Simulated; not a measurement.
Run report: MgSe, geometry relaxation

- system: MgSe (F-43m, 2 atoms in the cell)
- method: DFT, PBEsol, all-electron LAPW, scalar-relativistic, no spin polarisation

It belongs to a series of runs on one base structure; here: cell and atoms relaxed, LAPW.

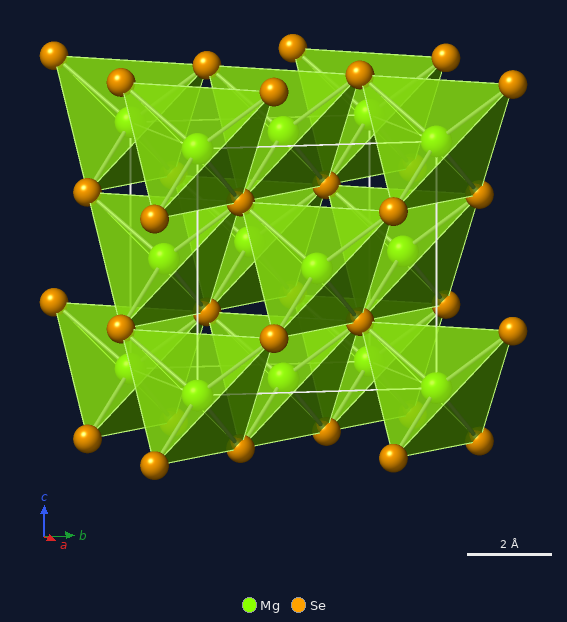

The input geometry (polyhedral view of the cell 4 times as large as that of the calculation, set on its symmetry axes, seen slightly off an axis; polyhedra are completed across the faces of the cell). An atom can appear more than once, as a periodic image.

### Input
```yaml
crystal:
  lattice:
    - [0.0, 2.9689276942, 2.9689276942]
    - [2.9689276942, 0.0, 2.9689276942]
    - [2.9689276942, 2.9689276942, 0.0]
  atoms:
    - { symbol: Mg, position: [0.0, 0.0, 0.0] }
    - { symbol: Se, position: [0.75, 0.75, 0.75] }
kpoints:
  mp_grid: { grid: [9, 9, 9] }
scf:
  occupations: { method: fermi_dirac, width: 0.02 }
hamiltonian:
  xc: pbesol
  pseudopotentials: { kind: all_electron, lapw: { basis_error: 0.0005 } }
output:
  forces: true
  stress: true
  eigenvalues: true
relax:
  f_tol: 0.005
  max_steps: 12
  cell: {}
```

Run on 1 thread of Arm Neoverse V1, 112 GiB of memory available, shared host.

Launched with:
```bash
dft run input.yaml --threads 1 --pin off --max-ram 2048MiB --backend cpu --events-out ev --progress --plain --runs-dir out
```

### Log
```
The last accepted step is kept in [file] (removed where the run ends without a failure and the disk answers)
LAPW: plane waves up to 8.382 Å⁻¹, error target 5.0e-4 eV per atom; small_component_spin mean_spin; Mg in spheres of 1.180 Å, 10 of its electrons in bands, Dirac shells []; Se in spheres of 1.314 Å, 24 of its electrons in bands, Dirac shells [] (how accurate: hamiltonian.pseudopotentials.lapw.basis_error, Limitations)
Engine: dft, aarch64-unknown-linux-gnu
Pseudopotentials: kind: all_electron
Pseudopotential: Mg, LAPW, valence charge 10, lapw/all_electron/scalar/gaussian/Mg, Koelling and Harmon's equation, gaussian nucleus
Pseudopotential: Se, LAPW, valence charge 24, lapw/all_electron/scalar/gaussian/Se, Koelling and Harmon's equation, gaussian nucleus
Functional definition: PBEsol
  exchange = pbesol_x
  correlation = pbesol_c
Crystal: 2 atoms, lattice volume = 52.339 Å³
Basis set: ecut = 267.6946684139075 eV, 531 PW (Γ), exchange–correlation at level 2
Bands: 21, of which v1, the nominal top of the filled ones, is band 17 counted from 1 (16 counted from 0)
Symmetry: 24 space group operations
Space group: F-43m (ITA 216), of the structure as read, at distance tolerance 3.7e-5 Å
k-points: 35 of 729 (time reversal used)
Non-local potential: Mg, projectors of the file, none
Non-local potential: Se, projectors of the file, none
Initial density: superposition of atomic densities (chi_scale 0.1, normalization cell, long waves kept (reshape's long-wave potential 0.00 eV rms))
Initial wavefunctions: plane waves of lowest kinetic energy (no species holds an atomic orbital)
Functional: x = pbesol(κ = 0.804, μ = 0.12345679012345678), c = pbesol(β = 0.046)
iter 1 solved again at ethr=2.99e-3 eV; its pass at ethr=1.00e-1 eV (dr2=1.02e0 eV) is discarded
SCF iter   1: F=—  HF=-71523.214499 eV  |F-HF|=—  |Δ(HF+E_count)|=         —  Δρ=3.08e-2  dr2=1.02e0  ethr=2.99e-3  ⟨swp⟩=2.0  Hψ=4723  notcnv=0
preconditioner: auto → none  [insulator: Δε(μ)=3.082 eV  Ē_g=11.104 eV  σ=0.020 eV  W_gap=1.00  n_scr=14 (ndim 8)  ℏωp=14.5 eV  f_vac=0.098  D(μ)=0.00/eV (n_scr^D=0)  ε∞_Penn≈2.7]
iter 2 solved again at ethr=9.19e-5 eV; its pass at ethr=2.99e-3 eV (dr2=3.13e-2 eV) is discarded
SCF iter   2: F=—  HF=-71522.887475 eV  |F-HF|=—  |Δ(HF+E_count)|=   3.27e-1  Δρ=8.28e-3  dr2=3.12e-2  ethr=9.19e-5  ⟨swp⟩=2.4  Hψ=3901  notcnv=0
SCF iter   3: F=—  HF=-71522.880964 eV  |F-HF|=—  |Δ(HF+E_count)|=         —  Δρ=4.03e-3  dr2=1.03e-2  ethr=9.19e-5  ⟨swp⟩=2.0  Hψ=2240  notcnv=0
the basis was enlarged: its passes take 376.7 KiB over the memory plan, 1 of 1 planned eigensolver slots
SCF iter   4: F=—  HF=-71522.881621 eV  |F-HF|=—  |Δ(HF+E_count)|=   6.56e-4  Δρ=7.60e-4  dr2=2.31e-4  ethr=3.02e-5  ⟨swp⟩=2.0  Hψ=2240  notcnv=0
SCF iter   5: F=—  HF=-71522.881631 eV  |F-HF|=—  |Δ(HF+E_count)|=   9.93e-6  Δρ=8.86e-5  dr2=2.77e-6  ethr=6.79e-7  ⟨swp⟩=2.4  Hψ=2116  notcnv=0
SCF iter   6: F=—  HF=-71522.881636 eV  |F-HF|=—  |Δ(HF+E_count)|=   5.32e-6  Δρ=1.77e-5  dr2=9.85e-8  ethr=8.14e-9  ⟨swp⟩=3.0  Hψ=2216  notcnv=0
SCF iter   7: F=-71522.881636 eV  HF=-71522.881636 eV  |F-HF|=1.24e-9  |Δ(HF+E_count)|=   8.42e-8  Δρ=2.10e-6  dr2=1.88e-9  ethr=2.90e-10  ⟨swp⟩=3.0  Hψ=2228  notcnv=0
SCF 1 converged in 7 iterations: F = -71522.881636 eV  dr2 = 1.88e-9
relax step   1: F+E_penalty+E_count = -71522.88163599 eV  Δ(F+E_penalty+E_count) = +0.000e0 eV  max|allowed force component| = 1.966e-17 eV/Å  Δτ_max = 0.0000 Å  P = -0.031 GPa  Ω = 52.339 Å³  (7 SCF iters, accepted)
Initial density: handed on by an earlier stage of this run
Initial wavefunctions: those handed on with the density
iter 1 solved again at ethr=5.54e-12 eV; its pass at ethr=1.00e-1 eV (dr2=1.88e-9 eV) is discarded
SCF iter   1: F=—  HF=-71522.881636 eV  |F-HF|=—  |Δ(HF+E_count)|=         —  Δρ=2.10e-6  dr2=1.88e-9  ethr=5.54e-12  ⟨swp⟩=6.3  Hψ=3724  notcnv=0
preconditioner: auto → none  [insulator: Δε(μ)=2.518 eV  Ē_g=10.607 eV  σ=0.020 eV  W_gap=1.00  n_scr=14 (ndim 8)  ℏωp=14.5 eV  f_vac=0.183  D(μ)=0.00/eV (n_scr^D=0)  ε∞_Penn≈2.9]
SCF iter   2: F=-71522.881636 eV  HF=-71522.881636 eV  |F-HF|=6.84e-10  |Δ(HF+E_count)|=   2.50e-8  Δρ=9.73e-7  dr2=4.01e-10  ethr=5.54e-12  ⟨swp⟩=3.0  Hψ=2186  notcnv=0
SCF 2 converged in 2 iterations: F = -71522.881636 eV  dr2 = 4.01e-10
relax step   2: F+E_penalty+E_count = -71522.88163599 eV  Δ(F+E_penalty+E_count) = -1.193e-9 eV  max|allowed force component| = 2.544e-17 eV/Å  Δτ_max = 0.0000 Å  P = -0.032 GPa  Ω = 52.339 Å³  stress off target by 3.15e-2 GPa  SCF on the basis re-selected at this cell (its energy is not comparable with the rows above)  (2 SCF iters)
basis re-selected at this cell: Δ(F+E_penalty+E_count) = -1.193e-9 eV, ΔP = -0.000 GPa vs the last step (what re-selecting the basis moved, after the strain that the cell walked since its last selection, with what the two solves' SCF thresholds leave and, on support functions, any second-order correction that the steps lacked; it is no measure of the basis error at this ecutwfc). This SCF's stress stands 3.15e-2 GPa from its target on what of the cell is left free (relax.cell.stress_tol is 5.00e-2 GPa) and its largest allowed force component is 2.54e-17 eV/Å (relax.f_tol is 5.00e-3 eV/Å): within both
SCF converged after 2 iterations
Free energy (F): -71522.881636 eV
Harris-Foulkes:  -71522.881636 eV  (|F-HF|=6.84e-10)
Internal energy: -71522.881636 eV  (E = F + TS)
E sigma→0 (E₀):  -71522.881636 eV
Fermi energy:    5.553278 eV
--- Per-component energies (eV) ---
  E_band       = -2016.620168
  E_kinetic    = 73088.145401
  E_xc         = -2786.642915
  E_electrostatic = -141824.384122  (all electrons and nuclei)
  E_smearing   = -0.000000  (= −TS)
  E_closure    = 0.000000  (closes the sum)
  E_atoms      = -71514.898091  (free atoms, spherical and without spin; not in F)
  Σ components = -71522.881636   (vs F -71522.881636, Δ=0.00e0)
  Basis errors (estimates in eV, not in F): energy 2.2e-4 per atom: plane waves 2.1e-4 (1.2e-4 summed), levels above the bands 5.8e-156, relativity 9.4e-9, radial functions 1.9e-5, core shells 1.8e-11; eigenvalues (radial functions only) 2.8e-7; not estimated: angular momenta, meshes, grids; target (lapw.basis_error) 5.0e-4; muffin-tin radii Mg 1.180 Å, Se 1.314 Å
--- Forces (eV/Å), atoms counted from 1 ---
  atom   1  Mg    -0.00000000     0.00000000    -0.00000000
  atom   2  Se     0.00000000    -0.00000000     0.00000000
  max |Σ_I F_I| component: 3.24e-17 eV/Å
--- Stress (GPa, compression-positive) ---
       -0.031507      -0.000000      -0.000000
       -0.000000      -0.031507       0.000000
       -0.000000       0.000000      -0.031507
  P = ⅓ Tr σ = -0.0315 GPa (-0.315 kbar)
--- Band table (eV; the first three rows and the last of 35) ---
  k-point 0: bands = ["-201.1845", "-140.8493", "-140.8493", "-140.8493", "-69.7333", "-41.2922", "-41.2922", "-41.2922", "-41.2876", "-41.2876", "-36.6813", "-36.6813", "-36.6813", "-7.3675", "4.2767", "4.2767", "4.2767", "6.7951", "11.3544", "11.3544", "11.3544"]
  k-point 1: bands = ["-201.1845", "-140.8493", "-140.8493", "-140.8493", "-69.7333", "-41.2922", "-41.2922", "-41.2922", "-41.2876", "-41.2876", "-36.6815", "-36.6813", "-36.6813", "-7.3085", "3.6161", "4.2279", "4.2279", "7.4313", "11.2026", "11.4999", "11.4999"]
  k-point 2: bands = ["-201.1845", "-140.8493", "-140.8493", "-140.8493", "-69.7333", "-41.2921", "-41.2921", "-41.2920", "-41.2876", "-41.2876", "-36.6821", "-36.6814", "-36.6814", "-7.1514", "2.5241", "4.1118", "4.1118", "8.2531", "11.2533", "11.6379", "11.6379"]
  k-point 34: bands = ["-201.1845", "-140.8493", "-140.8493", "-140.8493", "-69.7332", "-41.2920", "-41.2919", "-41.2918", "-41.2877", "-41.2876", "-36.6829", "-36.6822", "-36.6820", "-6.6233", "1.7210", "2.3970", "2.9895", "9.3204", "11.1043", "11.4264", "12.7216"]
--- Relaxed structure (1 steps of the walk, 1 accepted, 1 SCFs on fresh bases) ---
  F+E_penalty+E_count = -71522.88163599 eV   max|allowed force component| = 2.544e-17 eV/Å   (the final SCF, on the basis selected at the relaxed cell)
  cell:  # Å, volume = 52.3394 Å³
    - [0.0, 2.9689276942, 2.9689276942]
    - [2.9689276942, 0.0, 2.9689276942]
    - [2.9689276942, 2.9689276942, 0.0]
  atoms:
    - { symbol: Mg, position: [0.0, 0.0, 0.0] }
    - { symbol: Se, position: [0.7500000000000001, 0.7500000000000001, 0.7500000000000001] }
```

### Trajectory as extended XYZ (Å, eV, eV/Å), 2 frames, from step=1 to step=2
```
2
Lattice="0.0000 2.9689 2.9689 2.9689 0.0000 2.9689 2.9689 2.9689 0.0000" Properties=species:S:1:pos:R:3:forces:R:3 step=1 energy=-71522.88164 pressure_GPa=-0.03
Mg    0.0000    0.0000    0.0000    0.0000   0.0000   0.0000
Se    4.4534    4.4534    4.4534    0.0000   0.0000   0.0000
2
Lattice="0.0000 2.9689 2.9689 2.9689 0.0000 2.9689 2.9689 2.9689 0.0000" Properties=species:S:1:pos:R:3:forces:R:3 step=2 energy=-71522.88164 pressure_GPa=-0.03
Mg    0.0000    0.0000    0.0000    0.0000   0.0000   0.0000
Se    4.4534    4.4534    4.4534    0.0000   0.0000   0.0000
```

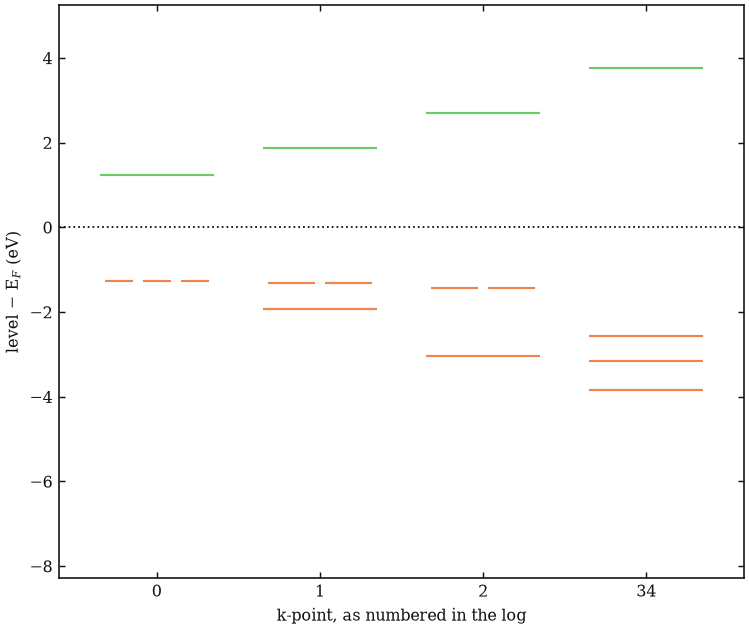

Kohn–Sham levels near the Fermi level (dotted) at the few k-points that the log prints; levels within 0.02 eV of each other stand side by side. Among these points the highest filled and lowest empty levels are 2.52 eV apart, which is the gap on the mesh.

### Results in brief

- outcome: converged
- space group (tolerance 0.01 Å): F-43m (216)
- electrons in bands (core shells apart): 34
- free energy: −71522.8816 eV
- Fermi energy: 5.553 eV
- gap on the k-point mesh: 2.52 eV
- pressure: −0.03 GPa
- final volume: 52.34 Å³
- largest force (length of the vector) at the end: under 0.001 eV/Å
- final cell: a = 4.199 Å, b = 4.199 Å, c = 4.199 Å, α = 60.00°, β = 60.00°, γ = 60.00°
- wall time: 24 s
- peak memory: 0.29 GiB
